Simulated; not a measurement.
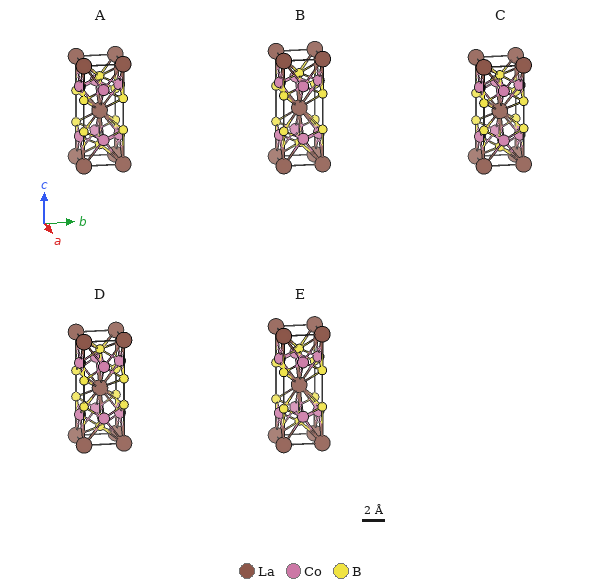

5 geometries from one relaxation of solid LaCo₂B₂ (a generated structure, set up in I4/mmm) (coarse preliminary run), in shuffled order. Style: ball-and-stick. Shown: the conventional cell (2 times the calculation's cell), slightly off an axis. Lengths and directions refer to the drawn axes.

Method: DFT PBE, scalar-relativistic, plane waves, PAW. Settings: plane-wave cutoff 420 eV; k-point mesh 8 × 8 × 8; occupations gaussian; smearing width 0.1 eV; no spin polarisation; cell and atoms relaxed; force threshold 0.05 eV/Å; at most 80 steps.

**Put them in the order of the run, from the start to the converged end.**

D, C, A, B, E. They are steps 0, 1, 2, 3, 6, at +1.341 eV per cell of the calculation, +0.739 eV per cell of the calculation, +0.253 eV per cell of the calculation, +56.8 meV per cell of the calculation relative to the last. The largest moves relative to the cell, 0.42 Å, are those of B atoms. La and Co stay in place. Cell: a = b 3.724 → 3.592 Å (−3.5 %), c 9.751 → 10.279 Å (+5.4 %). Volume −1.9 %. Some distances before and after: B–Co 2.220 → 1.989 Å, B–La 3.647 → 3.423 Å, B–La 2.906 → 3.065 Å, La–La 3.724 → 3.592 Å. The space group stays I4/mmm (No. 139). The energy falls by 1.341 eV per cell of the calculation in 5 accepted moves (6 points after the start). Largest force component: 2.2 eV/Å at the start, 0.0037 eV/Å at the end. Pressure: −12.52 GPa at the start and 0.25 GPa at the end. At 1 point the geometry stayed and the basis and grid were re-selected for the new cell (energy shift of 1.5 meV per cell of the calculation at most each time). The run took 9.5 s on 8 threads of Arm Neoverse V1, with other jobs on the host, peak memory 0.56 GiB.

Limits of the set-up: an element that often carries a moment was run without spin polarisation.
